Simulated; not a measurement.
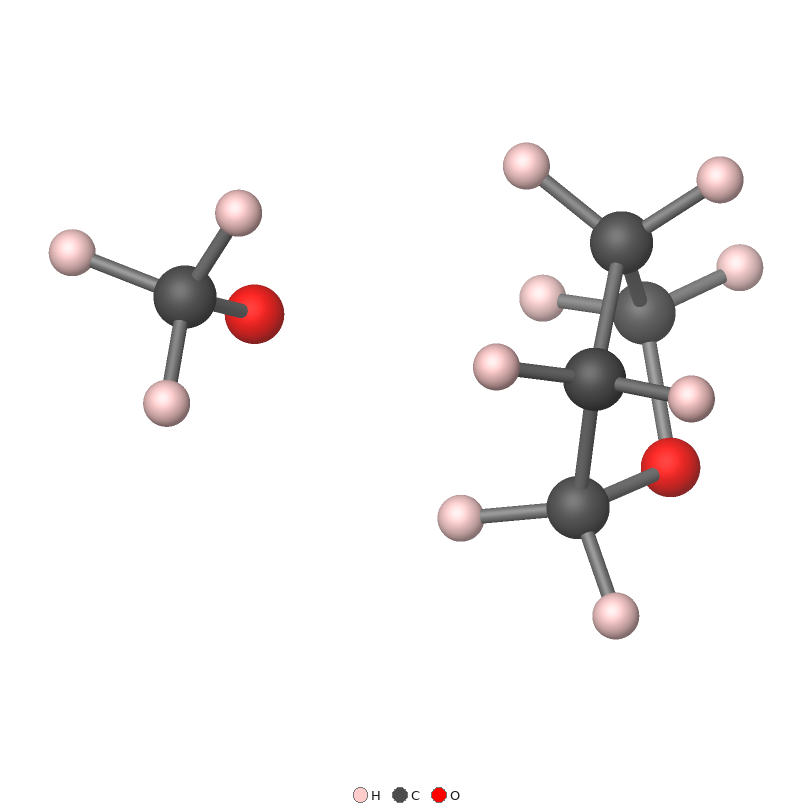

The species is neutral and a spin doublet. The computed structure is the end point of a PBE0-D4/def2-TZVP optimisation. No frequency run is at hand to confirm it as a minimum. Method: UKS r2SCAN0-D4/def2-TZVPP.

Computed properties:

The species is C5H11O2.
- ⟨S²⟩ of the determinant: 0.756
- dispersion correction: −10.5 kJ/mol

Run time: the r2SCAN0-D4/def2-TZVPP run behind this (18 atoms in its input) took 8 s of wall time on one NVIDIA H100 GPU, with 4 threads (processor not recorded). The GPU was shared with other jobs. The program was a development build.
